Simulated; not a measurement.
# Stretching a chain: zigzag Zr chain

Runs of a zigzag Zr chain, by PBE; each point is a run of its own.

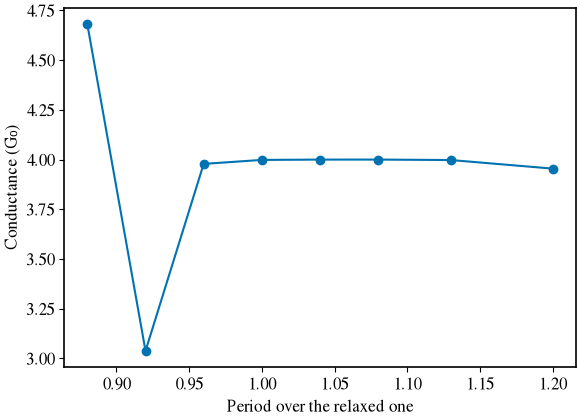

At the relaxed period the conductance is 4.00 G₀; squeezed to 0.88 of it the chain has 4.68 and drawn out to 1.20 it has 3.95. The sizes of the chain's magnetic moments add up to 0.5 μB a cell at 0.88 and 0.0 at 1.2. They change most between 0.92 and 0.96, from 0.6 to 0.0 μB, where the conductance goes from 3.04 to 3.98 G₀; runs started from other moments may change elsewhere. The atoms stay evenly spaced along the axis here, where a real chain might bend, pair up or break. The values count the open channels of a perfect chain, without contacts. Thermal smearing or an odd number of channels over both spins keeps some of them from being whole numbers.

```
Period over the relaxed one  Conductance (G₀)
                       0.88              4.68
                       0.92              3.04
                       0.96              3.98
                          1              4.00
                       1.04              4.00
                       1.08              4.00
                       1.13              4.00
                        1.2              3.95
```

Values given without a source come from calculations.

Measured cost of this study's runs, whether or not they are used above (SCF and transmission, PBE, spin-polarised, Zr, 2 atoms, cutoff 420 eV), all on 4 threads of Arm Neoverse V2, shared host:

| k-mesh | wall time |
| --- | --- |
| 1×1×32 | 92 s |
| 1×1×31 | 85 s |
| 1×1×30 | 76 s |
| 1×1×28 | 51 s |
| 1×1×27 | 51 s |
| 1×1×26 | 54 s |
| 1×1×25 | 54 s |
| 1×1×24 | 66 s |
